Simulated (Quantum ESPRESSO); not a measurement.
# Collinear magnetic orders of two Fe on Ti sites of TiO2, 2.96 Å apart with Quantum ESPRESSO, part 2 of 2

Aim: find out which collinear order of two Fe on Ti sites of TiO2, 2.96 Å apart costs least.

Quantum ESPRESSO 7.5; PBE; plane waves with GBRV 1.5 PBE potentials, no spin-orbit coupling.

So far, integrated |m| (μB): step 2 (start 1: ferro ++) 6.83.

### Step 3. Run 2, typed as antiferro +−

The input, pw.in:

```
&CONTROL
  calculation = 'scf'
  prefix = 'pwscf'
  outdir = './tmp'
  pseudo_dir = './pseudo'
  disk_io = 'nowf'
/
&SYSTEM
  ibrav = 0
  celldm(1) = 8
  nat = 18
  ntyp = 4
  ecutwfc = 40
  ecutrho = 280
  nbnd = 97
  occupations = 'smearing'
  smearing = 'fd'
  degauss = 0.00367493
  nspin = 2
  starting_magnetization(1) = 0.2188
  starting_magnetization(2) = 0
  starting_magnetization(3) = 0
  starting_magnetization(4) = -0.2188
/
&ELECTRONS
  conv_thr = 3.6d-08
  electron_maxstep = 150
  mixing_beta = 0.3
/
ATOMIC_SPECIES
Fe1    55.8450 fe_pbe_v1.5.uspp.F.UPF
Ti     47.8670 ti_pbe_v1.4.uspp.F.UPF
O      15.9990 o_pbe_v1.2.uspp.F.UPF
Fe2    55.8450 fe_pbe_v1.5.uspp.F.UPF
CELL_PARAMETERS alat
   1.0851752270663    0.0000000000000    0.0000000000000
   0.0000000000000    1.0851752270663    0.0000000000000
   0.0000000000000    0.0000000000000    2.0968873510379
ATOMIC_POSITIONS crystal
Fe1     0.0000000000    0.0000000000    0.0000000000
Ti      0.5000000000    0.5000000000    0.1666666700
O       0.3050000000    0.3050000000    0.0000000000
O       0.6950000000    0.6950000000    0.0000000000
O       0.8050000000    0.1950000000    0.1666666700
O       0.1950000000    0.8050000000    0.1666666700
Fe2     0.0000000000    0.0000000000    0.3333333300
Ti      0.5000000000    0.5000000000    0.5000000000
O       0.3050000000    0.3050000000    0.3333333300
O       0.6950000000    0.6950000000    0.3333333300
O       0.8050000000    0.1950000000    0.5000000000
O       0.1950000000    0.8050000000    0.5000000000
Ti      0.0000000000    0.0000000000    0.6666666700
Ti      0.5000000000    0.5000000000    0.8333333300
O       0.3050000000    0.3050000000    0.6666666700
O       0.6950000000    0.6950000000    0.6666666700
O       0.8050000000    0.1950000000    0.8333333300
O       0.1950000000    0.8050000000    0.8333333300
K_POINTS automatic
5 5 3 0 0 0
```

Run with:

```sh
$ OMP_NUM_THREADS=1 mpirun -n 4 pw.x -nk 4 -in pw.in > pw.out
```

What it wrote:

```text
[banner, memory and clock lines left out]
Program PWSCF v.7.5 starts

     Message from routine setup:
     using ibrav=0 with symmetry is DISCOURAGED, use correct ibrav instead

     bravais-lattice index     =            0
     lattice parameter (alat)  =       8.0000  a.u.
     unit-cell volume          =    1264.2845 (a.u.)^3
     number of atoms/cell      =           18
     number of atomic types    =            4
     number of electrons       =       152.00
     number of Kohn-Sham states=           97
     kinetic-energy cutoff     =      40.0000  Ry
     charge density cutoff     =     280.0000  Ry
     scf convergence threshold =      3.6E-08
     mixing beta               =       0.3000
     number of iterations used =            8  plain     mixing
     Exchange-correlation=  SLA  PW   PBX  PBC
                           (   1   4   3   4   0   0   0)

     celldm(1)=   8.000000  celldm(2)=   0.000000  celldm(3)=   0.000000
     celldm(4)=   0.000000  celldm(5)=   0.000000  celldm(6)=   0.000000

     crystal axes: (cart. coord. in units of alat)
               a(1) = (   1.085175   0.000000   0.000000 )
               a(2) = (   0.000000   1.085175   0.000000 )
               a(3) = (   0.000000   0.000000   2.096887 )

     reciprocal axes: (cart. coord. in units 2 pi/alat)
               b(1) = (  0.921510  0.000000  0.000000 )
               b(2) = (  0.000000  0.921510  0.000000 )
               b(3) = (  0.000000  0.000000  0.476897 )

     PseudoPot. # 1 for Fe read from file:
     fe_pbe_v1.5.uspp.F.UPF
     Pseudo is Ultrasoft + core correction, Zval = 16.0

     PseudoPot. # 2 for Ti read from file:
     ti_pbe_v1.4.uspp.F.UPF
     Pseudo is Ultrasoft + core correction, Zval = 12.0

     PseudoPot. # 3 for O  read from file:
     o_pbe_v1.2.uspp.F.UPF
     Pseudo is Ultrasoft + core correction, Zval =  6.0

     PseudoPot. # 4 for Fe read from file:
     fe_pbe_v1.5.uspp.F.UPF
     Pseudo is Ultrasoft + core correction, Zval = 16.0

     atomic species   valence    mass     pseudopotential
     Fe1              16.00    55.84500     Fe( 1.00)
     Ti               12.00    47.86700     Ti( 1.00)
     O                 6.00    15.99900     O ( 1.00)
     Fe2              16.00    55.84500     Fe( 1.00)

     Starting magnetic structure
     atomic species   magnetization
     Fe1             0.219
     Ti              0.000
     O               0.000
     Fe2            -0.219

      4 Sym. Ops. (no inversion) found

   Cartesian axes

     site n.     atom                  positions (alat units)
         1        Fe1    tau(   1) = (   0.0000000   0.0000000   0.0000000  )
         2        Ti     tau(   2) = (   0.5425876   0.5425876   0.3494812  )
         3        O      tau(   3) = (   0.3309784   0.3309784   0.0000000  )
         4        O      tau(   4) = (   0.7541968   0.7541968   0.0000000  )
         5        O      tau(   5) = (   0.8735661   0.2116092   0.3494812  )
         6        O      tau(   6) = (   0.2116092   0.8735661   0.3494812  )
         7        Fe2    tau(   7) = (   0.0000000   0.0000000   0.6989624  )
         8        Ti     tau(   8) = (   0.5425876   0.5425876   1.0484437  )
         9        O      tau(   9) = (   0.3309784   0.3309784   0.6989624  )
        10        O      tau(  10) = (   0.7541968   0.7541968   0.6989624  )
        11        O      tau(  11) = (   0.8735661   0.2116092   1.0484437  )
        12        O      tau(  12) = (   0.2116092   0.8735661   1.0484437  )
        13        Ti     tau(  13) = (   0.0000000   0.0000000   1.3979249  )
        14        Ti     tau(  14) = (   0.5425876   0.5425876   1.7474061  )
        15        O      tau(  15) = (   0.3309784   0.3309784   1.3979249  )
        16        O      tau(  16) = (   0.7541968   0.7541968   1.3979249  )
        17        O      tau(  17) = (   0.8735661   0.2116092   1.7474061  )
        18        O      tau(  18) = (   0.2116092   0.8735661   1.7474061  )

     number of k points=    18  Fermi-Dirac smearing, width (Ry)=  0.0037
                       cart. coord. in units 2pi/alat
        k(    1) = (   0.0000000   0.0000000   0.0000000), wk =   0.0133333
        k(    2) = (   0.0000000   0.0000000   0.1589658), wk =   0.0266667
        k(    3) = (   0.0000000   0.1843020   0.0000000), wk =   0.0533333
        k(    4) = (   0.0000000   0.1843020   0.1589658), wk =   0.1066667
        k(    5) = (   0.0000000   0.3686041   0.0000000), wk =   0.0533333
        [... 13 further k-points ...]

     Dense  grid:   100085 G-vectors     FFT dimensions: (  48,  48,  90)

     Smooth grid:    43231 G-vectors     FFT dimensions: (  36,  36,  72)

     Check: negative core charge=   -0.000018
     Generating pointlists ...
     new r_m :   0.1898 (alat units)  1.5183 (a.u.) for type    1
     new r_m :   0.1898 (alat units)  1.5183 (a.u.) for type    2
     new r_m :   0.1898 (alat units)  1.5183 (a.u.) for type    3
     new r_m :   0.1898 (alat units)  1.5183 (a.u.) for type    4

     Initial potential from superposition of free atoms

     starting charge     145.9998, renormalised to     152.0000

     negative rho (up, down):  2.874E-03 2.874E-03
     Starting wfcs are  114 randomized atomic wfcs

     Self-consistent Calculation

     iteration #  1     ecut=    40.00 Ry     beta= 0.30
     Davidson diagonalization with overlap
     ethr =  1.00E-02,  avg # of iterations =  2.0

     negative rho (up, down):  2.891E-03 2.891E-03

     total energy              =   -1362.83244035 Ry
     estimated scf accuracy    <      11.28476413 Ry

     total magnetization       =     0.00 Bohr mag/cell
     absolute magnetization    =     6.79 Bohr mag/cell

     iteration #  2     ecut=    40.00 Ry     beta= 0.30
     Davidson diagonalization with overlap
     ethr =  7.42E-03,  avg # of iterations =  5.2

     negative rho (up, down):  2.905E-03 2.905E-03

     total energy              =   -1361.50424539 Ry
     estimated scf accuracy    <      67.27263549 Ry

     total magnetization       =    -0.00 Bohr mag/cell
     absolute magnetization    =     0.76 Bohr mag/cell

     [... further iterations left out ...]

     iteration # 22     ecut=    40.00 Ry     beta= 0.30
     Davidson diagonalization with overlap
     ethr =  2.84E-10,  avg # of iterations =  2.0

     negative rho (up, down):  2.748E-03 2.748E-03

     total energy              =   -1366.66322595 Ry
     estimated scf accuracy    <       0.00000005 Ry

     total magnetization       =     0.00 Bohr mag/cell
     absolute magnetization    =     5.96 Bohr mag/cell

     iteration # 23     ecut=    40.00 Ry     beta= 0.30
     Davidson diagonalization with overlap
     ethr =  3.15E-11,  avg # of iterations =  2.4

     negative rho (up, down):  2.748E-03 2.748E-03

     Magnetic moment per site  (integrated on atomic sphere of radius R)
     atom   1 (R=0.190)  charge= 12.9207  magn=  2.3308
     atom   2 (R=0.190)  charge=  8.4947  magn=  0.0000
     atom   3 (R=0.190)  charge=  5.3760  magn=  0.0361
     atom   4 (R=0.190)  charge=  5.3760  magn=  0.0361
     atom   5 (R=0.190)  charge=  5.3133  magn= -0.0000
     atom   6 (R=0.190)  charge=  5.3133  magn= -0.0000
     atom   7 (R=0.190)  charge= 12.9208  magn= -2.3308
     atom   8 (R=0.190)  charge=  8.4890  magn= -0.0203
     atom   9 (R=0.190)  charge=  5.3759  magn= -0.0361
     atom  10 (R=0.190)  charge=  5.3759  magn= -0.0361
     atom  11 (R=0.190)  charge=  5.3747  magn= -0.0293
     atom  12 (R=0.190)  charge=  5.3747  magn= -0.0293
     atom  13 (R=0.190)  charge=  8.4828  magn= -0.0000
     atom  14 (R=0.190)  charge=  8.4890  magn=  0.0203
     atom  15 (R=0.190)  charge=  5.4196  magn=  0.0000
     atom  16 (R=0.190)  charge=  5.4196  magn=  0.0000
     atom  17 (R=0.190)  charge=  5.3747  magn=  0.0293
     atom  18 (R=0.190)  charge=  5.3747  magn=  0.0293

     End of self-consistent calculation

     [... lines left out ...]
     the Fermi energy is     9.3583 ev

!    total energy              =   -1366.66322597 Ry
     estimated scf accuracy    <       0.00000002 Ry
     smearing contrib. (-TS)   =      -0.00179084 Ry
     internal energy E=F+TS    =   -1366.66143513 Ry

     The total energy is F=E-TS. E is the sum of the following terms:
     one-electron contribution =    -629.25149904 Ry
     hartree contribution      =     386.66034954 Ry
     xc contribution           =    -217.46372685 Ry
     ewald contribution        =    -906.60655878 Ry

     total magnetization       =     0.00 Bohr mag/cell
     absolute magnetization    =     5.96 Bohr mag/cell

     convergence has been achieved in  23 iterations
```

Wall time 4.2 min (4 MPI ranks of Intel Xeon at 2.70GHz, shared host); peak memory 1.2 GiB; 17 min of CPU time.

Spin moment in the atom's sphere by atom:

| atom | spin moment in the atom's sphere (μB) |
| --- | --- |
| Fe1 | 2.33 |
| Ti2 | 0.00 |
| O3 | 0.04 |
| O4 | 0.04 |
| O5 | 0.00 |
| O6 | 0.00 |
| Fe7 | -2.33 |
| Ti8 | -0.02 |
| O9 | -0.04 |
| O10 | -0.04 |
| O11 | -0.03 |
| O12 | -0.03 |
| Ti13 | 0.00 |
| Ti14 | 0.02 |
| O15 | 0.00 |
| O16 | 0.00 |
| O17 | 0.03 |
| O18 | 0.03 |

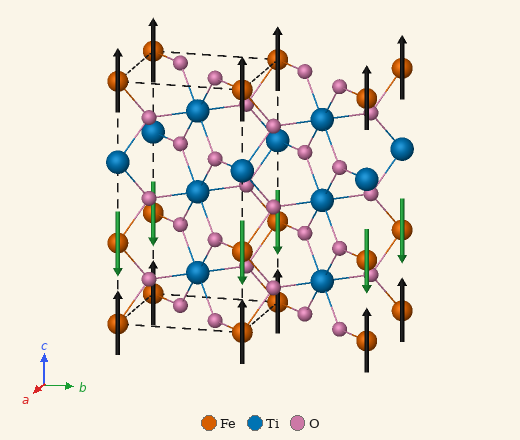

Spin moment in the atom's sphere as arrows, the longest 2.33 μB. Up and down stand for the sign. Arrows give size and sign along the axis of quantisation, drawn up and down the page. The two directions have two colours. 1×2×1 cells are drawn. Some periodic images of atoms are drawn too.

Numbers from this step:

```yaml
smearing_term_ts: 0.02437 eV
net_moment: 0 μB
integrated_m: 5.962 μB
final_state: antiferromagnetic
```

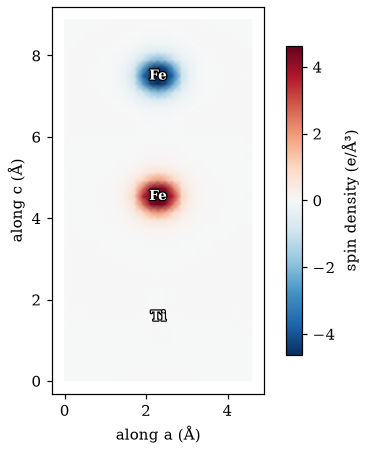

Spin density in the ac plane at fractional y = 0.000, with atoms of Fe and Ti within 0.2 Å of it. The map starts off the cell's origin, so that atoms lie inside it.

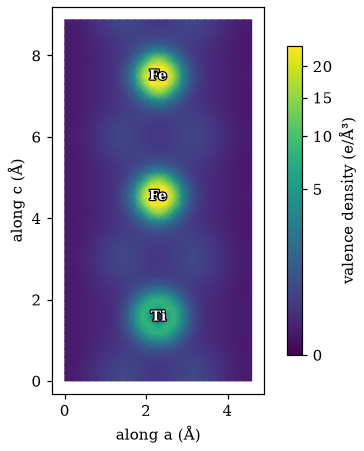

Valence density in the ac plane at fractional y = 0.000, with atoms of Fe and Ti within 0.2 Å of it. It is the smooth field of the valence electrons, not physical close to the nuclei. The map starts off the cell's origin, so that atoms lie inside it. The colour scale is stretched toward low values.

### Step 4. The states side by side

An order is kept where moments of 0.15 μB or more survive with the typed signs; meshes match where a doubled cell samples the same k points as the first cell.

Orders:

```csv
start,final state,typed order kept,energy over the lowest (meV a seeded atom),largest site moment (μB),net moment (μB a cell of the first run),mesh matched,CPU time (s)
ferro ++,ferromagnetic,yes,114.7,2.607,6.507,yes,1056
antiferro +-,antiferromagnetic,yes,0,2.331,0,yes,1015
```

### Step 5. Outcome

```json
{
 "lowest state found": "antiferromagnetic (from antiferro +-)",
 "largest site moment": "2.33 μB",
 "next state with moments": "ferromagnetic, 115 meV a seeded atom higher"
}
```

In words: This is the lowest of 2 collinear or spinless starts, no proof of the ground state. No Hubbard term acts here. In such compounds local and semilocal functionals without one often delocalise the d electrons, and can shrink or lose moments and miss the size, sign and order of the couplings. The cell was built by rule and the atoms were not relaxed, which can move these energies.

[Logs and program files are shortened in this print: banners, set-up blocks, solver, clock and traceback lines can be left out without a mark of their own.]

[Logs are printed without paths, hosts, clocks, repeated set-up lines and the standing remarks that a program may print on its own settings, such as how far it seeks lower states.]

[Hosts, paths, dates, database ids (printed as entryN), source tags and the programs' standing remarks are cut or masked in the printed files.]

[Where a cell is said to come from a database of computed structures, the database is the Materials Project.]
